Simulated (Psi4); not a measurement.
# C3HP (SMILES C#CC#P) at wB97M-V/6-311+G(d,p)

What is the vertical electron affinity of C3HP at wB97M-V/6-311+G**? The job is set up through an ASE script.

The calculation is run with Psi4 1.11.

2 further runs of the same task are left out: 2 that didn't finish.

## Step 1: The structure to begin with

C3HP has 5 atoms, charge 0, and is taken as a singlet. As SMILES, `C#CC#P`. The coordinates come from a GFN2-xTB relaxation.

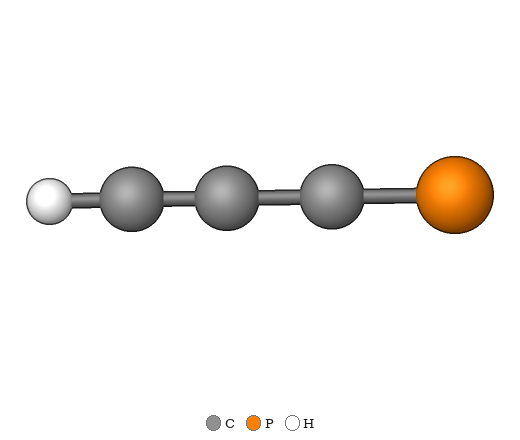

Viewed from a chosen angle; carbon grey, phosphorus orange, hydrogen white.

## Step 2: A single-point energy at wB97M-V/6-311+G(d,p)

Contents of c3hp.xyz:

```xyz
5
C3HP
C      0.178030     1.096660    -0.795450
C      0.021240     0.124130    -0.089430
C     -0.154790    -0.948700     0.693800
P     -0.355060    -2.201220     1.610070
H      0.310590     1.929140    -1.418980
```

Contents of c3hp_ase.py:

```python
import numpy as np
from ase.calculators.psi4 import Psi4
from ase.io import read

mol = read('c3hp.xyz')
calc = Psi4(atoms=mol, method='wb97m-v', basis='6-311+G**', memory='1600MB', num_threads=1, charge=0, multiplicity=1, label='psi4-calc')
calc.psi4.set_options({'puream': True, 'e_convergence': 1e-09, 'd_convergence': 1e-08, 'scf_type': 'pk', 'dft_radial_points': 99, 'dft_spherical_points': 590})
mol.calc = calc

print(f'energy: {mol.get_potential_energy():.6f} eV')
```

Run with:

```console
$ python c3hp_ase.py
```

psi4-calc.dat, shortened:

```text
[...]
  Running in c1 symmetry.
[...]
  Nuclear repulsion =  102.654797531846782
[...]
  Multiplicity = 1
[...]
  Nalpha       = 17
  Nbeta        = 17
[...]
    Number of basis functions: 102
[...]
   @RKS iter   1:  -455.87367432811305   -7.55737e-01   6.79783e-03 ADIIS/DIIS
[...]
   @RKS iter  12:  -456.12836619564752   -8.52651e-13   3.51868e-09 DIIS
[...]
    Orbital Energies [Eh]
    ---------------------
    Doubly Occupied:
       1A    -77.383965     2A    -10.396492     3A    -10.377592
       4A    -10.374131     5A     -6.738108     6A     -4.849859
       7A     -4.849858     8A     -4.847958     9A     -0.933850
      10A     -0.846086    11A     -0.734763    12A     -0.647859
      13A     -0.472701    14A     -0.466436    15A     -0.466435
      16A     -0.344689    17A     -0.344687
[...]
  @RKS Final Energy:  -456.12836619564752
   => Energetics <=
    Nuclear Repulsion Energy =            102.6547975318467820
    One-Electron Energy =                -828.8998451393156301
    Two-Electron Energy =                 299.5477171462543424
    DFT Exchange-Correlation Energy =     -29.5697300871486917
    Empirical Dispersion Energy =           0.0000000000000000
    VV10 Nonlocal Energy =                  0.1386943527157513
    Total Energy =                       -456.1283661956475157
[...]
 Multipole Moments:
 ------------------------------------------------------------------------------------
     Multipole            Electronic (a.u.)      Nuclear  (a.u.)        Total (a.u.)
 ------------------------------------------------------------------------------------
 L = 1.  Multiply by 2.5417464519 to convert [e a0] to [Debye]
 Dipole X            :         -0.5844730            0.6204471            0.0359741
 Dipole Y            :         -3.6296056            3.8499056            0.2202999
 Dipole Z            :          2.6567433           -2.8234402           -0.1666969
 Magnitude           :                                                    0.2785930
[...]
```

Standard output:

```text
energy: -12411.885049 eV
```

Run time: 66 s. Hardware: 1 thread of AMD EPYC 9R14 (Zen 4), shared host; peak memory 0.81 GiB.

## Step 3: The doublet anion

c3hp.xyz is that of step 2.

Contents of c3hp_ase.py:

```python
import numpy as np
from ase.calculators.psi4 import Psi4
from ase.io import read

mol = read('c3hp.xyz')
calc = Psi4(atoms=mol, method='wb97m-v', basis='6-311+G**', memory='1600MB', num_threads=1, charge=-1, multiplicity=2, label='calc', reference='uks')
calc.psi4.set_options({'puream': True, 'e_convergence': 1e-09, 'd_convergence': 1e-08, 'scf_type': 'pk', 'dft_radial_points': 99, 'dft_spherical_points': 590, 'maxiter': 200})
mol.calc = calc

print(f'energy: {mol.get_potential_energy():.6f} eV')
```

Run with:

```console
$ python c3hp_ase.py
```

calc.dat, shortened:

```text
[...]
  Running in c1 symmetry.
[...]
  Nuclear repulsion =  102.654797531846782
[...]
  Multiplicity = 2
[...]
  Nalpha       = 18
  Nbeta        = 17
[...]
    Number of basis functions: 102
[...]
   @UKS iter   1:  -455.76270992835259   -6.44773e-01   8.02446e-03 ADIIS/DIIS
[...]
   @UKS iter  19:  -456.14010387154013   -2.43290e-11   8.78037e-09 DIIS
[...]
   @S^2 Observed:                7.600275026E-01
[...]
    Orbital Energies [Eh]
    ---------------------
    Alpha Occupied:
       1A    -77.150902     2A    -10.178925     3A    -10.163493
       4A    -10.158995     5A     -6.506295     6A     -4.618982
       7A     -4.617925     8A     -4.616972     9A     -0.728605
      10A     -0.638460    11A     -0.525771    12A     -0.451868
      13A     -0.274177    14A     -0.265214    15A     -0.261973
      16A     -0.160321    17A     -0.142661    18A     -0.011865
    Alpha Virtual:
      19A      0.146995    20A      0.158348    21A      0.164829
      22A      0.179922    23A      0.196954    24A      0.200564
      25A      0.220422    26A      0.220769    27A      0.250894
[...]
  @UKS Final Energy:  -456.14010387154013
   => Energetics <=
    Nuclear Repulsion Energy =            102.6547975318467820
    One-Electron Energy =                -836.2094615843566316
    Two-Electron Energy =                 306.9516084373544800
    DFT Exchange-Correlation Energy =     -29.6780205888290141
    Empirical Dispersion Energy =           0.0000000000000000
    VV10 Nonlocal Energy =                  0.1409723324442897
    Total Energy =                       -456.1401038715401342
[...]
 Multipole Moments:
 ------------------------------------------------------------------------------------
     Multipole            Electronic (a.u.)      Nuclear  (a.u.)        Total (a.u.)
 ------------------------------------------------------------------------------------
 L = 1.  Multiply by 2.5417464519 to convert [e a0] to [Debye]
 Dipole X            :         -0.5509818            0.6204471            0.0694653
 Dipole Y            :         -3.4142500            3.8499056            0.4356556
 Dipole Z            :          2.4895004           -2.8234402           -0.3339398
 Magnitude           :                                                    0.5532964
[...]
```

The script printed:

```text
energy: -12412.204448 eV
```

Run time: 2 min. Hardware: 1 thread of AMD EPYC 9R14 (Zen 4), shared host; peak memory 0.82 GiB.

## Step 4: Outcome

At wB97M-V/6-311+G**:

| quantity | value |
| --- | --- |
| singlet C3HP: total energy | -456.12837 Eh |
| singlet C3HP: dipole moment | 0.71 D |
| singlet C3HP: HOMO energy | -9.38 eV |
| singlet C3HP: LUMO energy | -0.38 eV |
| singlet C3HP: HOMO–LUMO gap | 9.00 eV |
| doublet anion: total energy | -456.14010 Eh |
| doublet anion: HOMO energy (highest over α and β) | -0.32 eV |
| doublet anion: LUMO energy (lowest over α and β) | 3.92 eV |
| doublet anion: ⟨S²⟩ | 0.760 |
| vertical electron affinity (to the doublet anion) | 0.319 eV |

What this shows: At fixed nuclei the extra electron is bound by 0.32 eV (7.4 kcal/mol).
